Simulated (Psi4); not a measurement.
## Run report: SbH3, field calculation

System: SbH3.
Method: SCS-MP2/def2-TZVPP, RHF, core potentials def2, in an applied electric field (Psi4 1.11).

The geometry comes from this level: PBE0-D4/def2-TZVP.

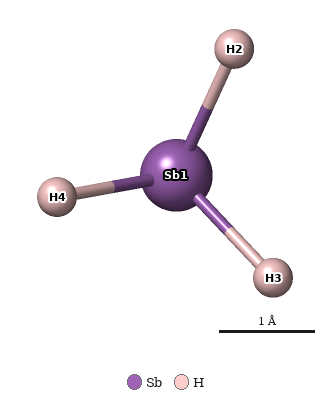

The input geometry (ball-and-stick view, seen on its broad side; atoms are numbered from 1 in the order of the input). Sticks mark near contacts.

The input (job.py):
```python
import psi4

psi4.set_memory('1600 MB')
psi4.set_num_threads(1)
psi4.core.set_output_file('run.log', False)

with open('h3sb.xyz') as f:
    atoms = ''.join(f.readlines()[2:])
m = psi4.geometry('0 1\n' + atoms + 'symmetry c1\nno_reorient\nno_com')

psi4.set_options({
    'basis': 'def2-TZVPP',
    'reference': 'rhf',
    'scf_type': 'disk_df',
    'num_frozen_docc': 4,
    'mp2_type': 'conv',
    'perturb_h': True,
    'perturb_with': 'dipole',
    'perturb_dipole': [0.0, -0.005, 0.0],
})

e = psi4.energy('scs-mp2')
print(f'total energy {e:.8f} hartree = {e * 27.211386:.5f} eV')
```

File h3sb.xyz:
```
4
H3Sb
Sb     0.456300    -0.309800    -0.464500
H      0.843900     0.072200     1.153900
H     -1.039100    -0.984400     0.008900
H     -0.261000     1.221900    -0.698300
```

Run as:
```bash
python job.py
```

Log:
```
=> Loading Basis Set <=

    Name: DEF2-TZVPP
    Role: ORBITAL
    Keyword: BASIS

    !!!  WARNING: ECP capability is in beta. Please check occupations closely.  !!!

         ---------------------------------------------------------
                                   SCF
                              RHF Reference
                        1 Threads,   1525 MiB Core
         ---------------------------------------------------------

  ==> Geometry <==

    Molecular point group: c1
    Full point group: C1

    Geometry (in Angstrom), charge = 0, multiplicity = 1:

       Center              X                  Y                   Z               Mass
    ------------   -----------------  -----------------  -----------------  -----------------
         SB           0.456300000000    -0.309800000000    -0.464500000000   120.903812000000
         H            0.843900000000     0.072200000000     1.153900000000     1.007825032230
         H           -1.039100000000    -0.984400000000     0.008900000000     1.007825032230
         H           -0.261000000000     1.221900000000    -0.698300000000     1.007825032230

  Running in c1 symmetry.

  Rotational constants: A =      2.80028  B =      0.25523  C =      0.25523 [cm^-1]
  Rotational constants: A =  83950.32716  B =   7651.69328  C =   7651.67864 [MHz]
  Nuclear repulsion =   22.098707922070680

  Charge       = 0
  Multiplicity = 1
  Electrons    = 26
  Nalpha       = 13
  Nbeta        = 13

  ==> Algorithm <==

  SCF Algorithm Type is DISK_DF.
  DIIS enabled.
  MOM disabled.
  Fractional occupation disabled.
  Guess Type is SAD.
  Energy threshold   = 1.00e-08
  Density threshold  = 1.00e-08
  Integral threshold = 1.00e-12

  ==> Primary Basis <==

  Basis Set: DEF2-TZVPP
    Blend: DEF2-TZVPP
    Number of shells: 34
    Number of basis functions: 92
    Number of Cartesian functions: 104
    Spherical Harmonics?: true
    Max angular momentum: 3

  Core potential: DEF2-TZVPP
    Number of shells: 4
    Number of ECP primitives: 18
    Number of ECP core electrons: 28
    Max angular momentum: 3

   => Loading Basis Set <=

    Name: (DEF2-TZVPP AUX)
    Role: JKFIT
    Keyword: DF_BASIS_SCF

  ==> Integral Setup <==

  ==> DiskDFJK: Density-Fitted J/K Matrices <==

    J tasked:                  Yes
    K tasked:                  Yes
    wK tasked:                  No
    Integrals threads:           1
    Memory [MiB]:             1144
    Algorithm:                Core
    Integral Cache:           NONE
    Schwarz Cutoff:          1E-12
    Fitting Condition:       1E-10

   => Auxiliary Basis Set <=

  Basis Set: (DEF2-TZVPP AUX)
    Blend: DEF2-UNIVERSAL-JKFIT
    Number of shells: 64
    Number of basis functions: 272
    Number of Cartesian functions: 369
    Spherical Harmonics?: true
    Max angular momentum: 5

  Perturbing V by -0.005000 mu(y).
  Minimum eigenvalue in the overlap matrix is 5.9700606400E-03.
  Reciprocal condition number of the overlap matrix is 1.2290378481E-03.
    Using symmetric orthogonalization.

  ==> Pre-Iterations <==

  SCF Guess: Superposition of Atomic Densities via on-the-fly atomic UHF (no occupation information).

   -------------------------
    Irrep   Nso     Nmo
   -------------------------
     A         92      92
   -------------------------
    Total      92      92
   -------------------------

  ==> Iterations <==

                           Total Energy        Delta E     RMS |[F,P]|

   @DF-RHF iter SAD:  -238.88539059705616   -2.38885e+02   0.00000e+00
   @DF-RHF iter   1:  -240.87558668089622   -1.99020e+00   5.33987e-03 DIIS/ADIIS
   @DF-RHF iter   2:  -240.96446069675073   -8.88740e-02   2.77878e-03 DIIS/ADIIS
   @DF-RHF iter   3:  -240.98029766780627   -1.58370e-02   1.82652e-04 DIIS/ADIIS
   @DF-RHF iter   4:  -240.98062383360815   -3.26166e-04   5.40502e-05 DIIS
   @DF-RHF iter   5:  -240.98066614400761   -4.23104e-05   1.35834e-05 DIIS
   @DF-RHF iter   6:  -240.98066862920413   -2.48520e-06   4.52276e-06 DIIS
   @DF-RHF iter   7:  -240.98066884883093   -2.19627e-07   7.46541e-07 DIIS
   @DF-RHF iter   8:  -240.98066885893215   -1.01012e-08   1.92590e-07 DIIS
   @DF-RHF iter   9:  -240.98066885980103   -8.68880e-10   6.09178e-08 DIIS
   @DF-RHF iter  10:  -240.98066885985003   -4.89990e-11   1.71161e-08 DIIS
   @DF-RHF iter  11:  -240.98066885985307   -3.04112e-12   2.33696e-09 DIIS
  Energy and wave function converged.

  ==> Post-Iterations <==

    Orbital Energies [Eh]
    ---------------------

    Doubly Occupied:

       1A     -6.521784     2A     -4.592186     3A     -4.591867
       4A     -4.586981     5A     -1.624360     6A     -1.623818
       7A     -1.618022     8A     -1.617870     9A     -1.614032
      10A     -0.751412    11A     -0.464954    12A     -0.461648
      13A     -0.363029

    Virtual:

      14A      0.087738    15A      0.090563    16A      0.129206
      17A      0.199576    18A      0.202944    19A      0.206221
      20A      0.301308    21A      0.301577    22A      0.303704
      23A      0.391239    24A      0.396858    25A      0.456502
      26A      0.554282    27A      0.554698    28A      0.560467
      29A      0.775948    30A      0.805223    31A      0.807580
      32A      0.887585    33A      0.889877    34A      0.925106
      35A      0.975991    36A      1.071074    37A      1.071498
      38A      1.099299    39A      1.201238    40A      1.223964
      41A      1.226298    42A      1.274849    43A      1.275181
      44A      1.303418    45A      1.342984    46A      1.343855
      47A      1.459506    48A      1.459970    49A      1.462752
      50A      1.554541    51A      1.964834    52A      1.967979
      53A      2.639761    54A      2.699507    55A      2.701365
      56A      2.732364    57A      2.732499    58A      2.791895
      59A      2.792094    60A      2.917909    61A      2.919718
      62A      2.923327    63A      3.451430    64A      3.457124
      65A      3.460258    66A      3.502189    67A      3.502241
      68A      3.639620    69A      3.670618    70A      3.687687
      71A      3.689198    72A      3.767373    73A      3.819657
      74A      3.842050    75A      3.843047    76A      4.077317
      77A      4.119245    78A      4.121186    79A      4.183973
      80A      4.186392    81A      4.235584    82A      4.335902
      83A      4.337570    84A      4.401101    85A      4.826364
      86A      4.829431    87A      4.966819    88A     39.923215
      89A     40.009389    90A     40.009608    91A     41.011058
      92A    113.486386

    Final Occupation by Irrep:
              A
    DOCC [    13 ]
    NA   [    13 ]
    NB   [    13 ]

  @DF-RHF Final Energy:  -240.98066885985307

   => Energetics <=

    Nuclear Repulsion Energy =             22.0987079220706804
    One-Electron Energy =                -465.2948259635600721
    Two-Electron Energy =                 202.2154491816363304
    Total Energy =                       -240.9806688598530684

Computation Completed

Properties will be evaluated at   0.000000,   0.000000,   0.000000 [a0]

Properties computed using the SCF density matrix

 Multipole Moments:

 ------------------------------------------------------------------------------------
     Multipole            Electronic (a.u.)      Nuclear  (a.u.)        Total (a.u.)
 ------------------------------------------------------------------------------------

 L = 1.  Multiply by 2.5417464519 to convert [e a0] to [Debye]
 Dipole X            :        -18.8767591           18.9703937            0.0936345
 Dipole Y            :         13.0265283          -12.8798064            0.1467220
 Dipole Z            :         19.2162205          -19.3111113           -0.0948908
 Magnitude           :                                                    0.1982398

 ------------------------------------------------------------------------------------

	total time  =          1 seconds =       0.02 minutes
 MINTS: Wrapper to libmints.

   Calculation information:
      Number of threads:                 1
      Number of atoms:                   4
      Number of AO shells:              34
      Number of SO shells:              34
      Number of primitives:             53
      Number of atomic orbitals:       104
      Number of basis functions:        92

      Number of irreps:                  1
      Integral cutoff                 1.00e-12
      Number of functions per irrep: [  92 ]

 OEINTS: Overlap, kinetic, potential, dipole, and quadrupole integrals
         stored in file 35.

      Computing two-electron integrals...done
      Computed 8408656 non-zero two-electron integrals.
        Stored in file 33.

  Module OCC Options:
  ----------------------------------------------------------------------------
  ACTIVE                        => (empty)
  BASIS_RELATIVISTIC            => (empty)
  BENCH                         => (empty)
  CACHELEVEL                    => (empty)
  CCL_ENERGY                    => (empty)
  CC_MAXITER                    => (empty)
  CC_TYPE                       => (empty)
  CEPA_OS_SCALE                 => (empty)
  CEPA_SOS_SCALE                => (empty)
  CEPA_SS_SCALE                 => (empty)
  CEPA_TYPE                     => (empty)
  CI_TYPE                       => (empty)
  CUBEPROP_BASIS_FUNCTIONS      => (empty)
  CUBEPROP_FILEPATH             => (empty)
  CUBEPROP_ISOCONTOUR_THRESHOLD => (empty)
  CUBEPROP_ORBITALS             => (empty)
  CUBEPROP_TASKS                => (empty)
  CUBIC_BASIS_TOLERANCE         => (empty)
  CUBIC_BLOCK_MAX_POINTS        => (empty)
  CUBIC_GRID_OVERAGE            => (empty)
  CUBIC_GRID_SPACING            => (empty)
  CUTOFF                        => (empty)
  DDX                           => (empty)
  DEBUG                         => (empty)
  DERTYPE                       => (empty)
  DF_BASIS_CC                   => (empty)
  DIE_IF_NOT_CONVERGED          => (empty)
  DIIS_MAX_VECS                 => (empty)
  DIIS_MIN_VECS                 => (empty)
  DKH_ORDER                     => (empty)
  DOCC                          => (empty)
  DO_DIIS                       => (empty)
  DO_LEVEL_SHIFT                => (empty)
  DO_SCS                        => (empty)
  DO_SOS                        => (empty)
  E3_SCALE                      => (empty)
  EA_POLES                      => (empty)
  EKT_EA                        => (empty)
  EKT_IP                        => (empty)
  EP_EA_POLES                   => (empty)
  EP_IP_POLES                   => (empty)
  EP_MAXITER                    => (empty)
  EXTERNAL_POTENTIAL_SYMMETRY   => (empty)
  E_CONVERGENCE                 => 1e-06           !
  FREEZE_CORE                   => (empty)
  FREEZE_CORE_POLICY            => (empty)
  FROZEN_DOCC                   => (empty)
  FROZEN_UOCC                   => (empty)
  INTEGRAL_PACKAGE              => (empty)
  IP_POLES                      => (empty)
  LEVEL_SHIFT                   => (empty)
  LITERAL_CFOUR                 => (empty)
  LS_THC_BASIS_TOLERANCE        => (empty)
  LS_THC_DF                     => (empty)
  LS_THC_PRUNING_SCHEME         => (empty)
  LS_THC_RADIAL_POINTS          => (empty)
  LS_THC_SPHERICAL_POINTS       => (empty)
  LS_THC_S_EPSILON              => (empty)
  LS_THC_WEIGHTS_TOLERANCE      => (empty)
  MAT_NUM_COLUMN_PRINT          => (empty)
  MAX_MOGRAD_CONVERGENCE        => (empty)
  MAX_RADIAL_MOMENT             => (empty)
  MBIS_D_CONVERGENCE            => (empty)
  MBIS_MAXITER                  => (empty)
  MBIS_PRUNING_SCHEME           => (empty)
  MBIS_RADIAL_POINTS            => (empty)
  MBIS_SPHERICAL_POINTS         => (empty)
  MOGRAD_DAMPING                => (empty)
  MOLDEN_WITH_VIRTUAL           => (empty)
  MO_MAXITER                    => (empty)
  MO_READ                       => (empty)
  MO_STEP_MAX                   => (empty)
  MO_WRITE                      => (empty)
  MP2_OS_SCALE                  => (empty)
  MP2_SOS_SCALE                 => (empty)
  MP2_SOS_SCALE2                => (empty)
  MP2_SS_SCALE                  => (empty)
  MP2_TYPE                      => CONV            !
  MP_TYPE                       => (empty)
  NAT_ORBS                      => (empty)
  NUM_FROZEN_DOCC               => 4               !
  NUM_FROZEN_UOCC               => (empty)
  NUM_GPUS                      => (empty)
  OCC_ORBS_PRINT                => (empty)
  OEPROP                        => (empty)
  OPT_METHOD                    => (empty)
  ORBITAL_OPTIMIZER_PACKAGE     => (empty)
  ORB_OPT                       => FALSE           !
  ORB_RESP_SOLVER               => (empty)
  ORTH_TYPE                     => (empty)
  OS_SCALE                      => (empty)
  PARENT_SYMMETRY               => (empty)
  PCG_BETA_TYPE                 => (empty)
  PCG_CONVERGENCE               => (empty)
  PCG_MAXITER                   => (empty)
  PCM                           => (empty)
  PE                            => (empty)
  PRINT                         => (empty)
  PRINT_NOONS                   => (empty)
  PROPERTIES                    => (empty)
  PROPERTIES_ORIGIN             => (empty)
  PUREAM                        => (empty)
  QC_MODULE                     => (empty)
  RAS1                          => (empty)
  RAS2                          => (empty)
  RAS3                          => (empty)
  RAS4                          => (empty)
  RELATIVISTIC                  => (empty)
  RELAXED                       => (empty)
  REMP_A                        => (empty)
  RESTRICTED_DOCC               => (empty)
  RESTRICTED_UOCC               => (empty)
  RMS_MOGRAD_CONVERGENCE        => (empty)
  R_CONVERGENCE                 => (empty)
  SCF_TYPE                      => DISK_DF         !
  SCREENING                     => (empty)
  SCS_TYPE                      => (empty)
  SOCC                          => (empty)
  SOS_TYPE                      => (empty)
  SPIN_SCALE_TYPE               => SCS             !
  SS_SCALE                      => (empty)
  SYMMETRIZE                    => (empty)
  TPDM_ABCD_TYPE                => (empty)
  WFN                           => (empty)
  WFN_TYPE                      => OMP2            !
  WRITER_FILE_LABEL             => (empty)
  ZORA_BASIS_TOLERANCE          => (empty)
  ZORA_NR_DEBUG                 => (empty)
  ZORA_PRUNING_SCHEME           => (empty)
  ZORA_RADIAL_POINTS            => (empty)
  ZORA_SPHERICAL_POINTS         => (empty)

 ==============================================================================
 ==============================================================================
 ==============================================================================

                             MP2

 ==============================================================================
 ==============================================================================
 ==============================================================================

	MO spaces per irreps...

	IRREP   FC    OCC   VIR  FV
	==============================
	   A     4     9    79    0
	==============================

	Memory is   1600 MB
	Cost of iabc is     48 MB
	Cost of abcd is    296 MB
	Switching to the incore algorithm for iabc..
	Switching to the incore algorithm for abcd..

	Computing MP2 energy using SCF MOs (Canonical MP2)...
	==============================================================================
	Nuclear Repulsion Energy (a.u.)    :    22.09870792207068
	SCF Energy (a.u.)                  :  -240.98066885985307
	REF Energy (a.u.)                  :  -240.98066885985307
	Alpha-Alpha Contribution (a.u.)    :    -0.05580717537203
	Alpha-Beta Contribution (a.u.)     :    -0.25666813613948
	Beta-Beta Contribution (a.u.)      :    -0.05580717537203
	Scaled_SS Correlation Energy (a.u.):    -0.03720478358136
	Scaled_OS Correlation Energy (a.u.):    -0.30800176336738
	SCS-MP2 Total Energy (a.u.)        :  -241.32587540680177
	SOS-MP2 Total Energy (a.u.)        :  -241.28867062322044
	SCSN-MP2 Total Energy (a.u.)       :  -241.17711011716264
	SCS-MP2-VDW Total Energy (a.u.)    :  -241.36501124948362
	SOS-PI-MP2 Total Energy (a.u.)     :  -241.34000425044835
	MP2 Correlation Energy (a.u.)      :    -0.36828248688355
	MP2 Total Energy (a.u.)            :  -241.34895134673661
	==============================================================================

	total time  =          1 seconds =       0.02 minutes
```

Standard output:
```
total energy -241.32587541 hartree = -6566.81155 eV
```

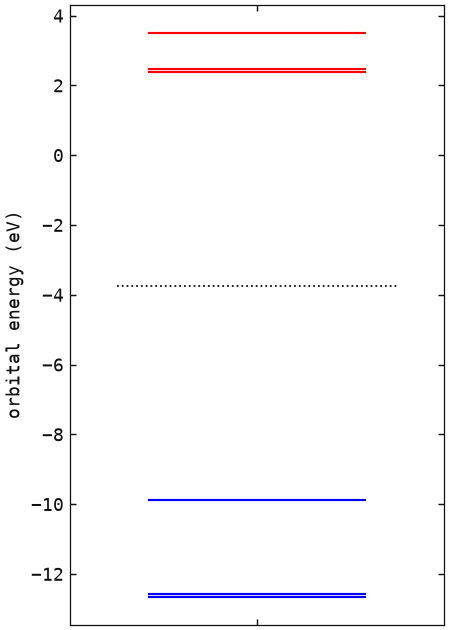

Orbital energies near the frontier (SCF reference); the dotted line parts filled from empty levels, and levels within 0.02 eV of each other stand side by side. Highest filled −9.88 eV, lowest empty 2.39 eV, 12.27 eV apart.

Results in brief:

- outcome: converged
- total energy: −241.325875 hartree
- SCF energy: −240.980669 hartree
- MP2 energy: −241.348951 hartree
- correlation energy: −0.345207 hartree
- basis functions: 92
- HOMO of the SCF reference: −9.88 eV
- LUMO of the SCF reference: 2.39 eV
- hardware: 1 thread of Intel Xeon (Sapphire Rapids), 16 GiB of memory available, shared host
- wall time: 4.2 s
- peak memory: 0.49 GiB
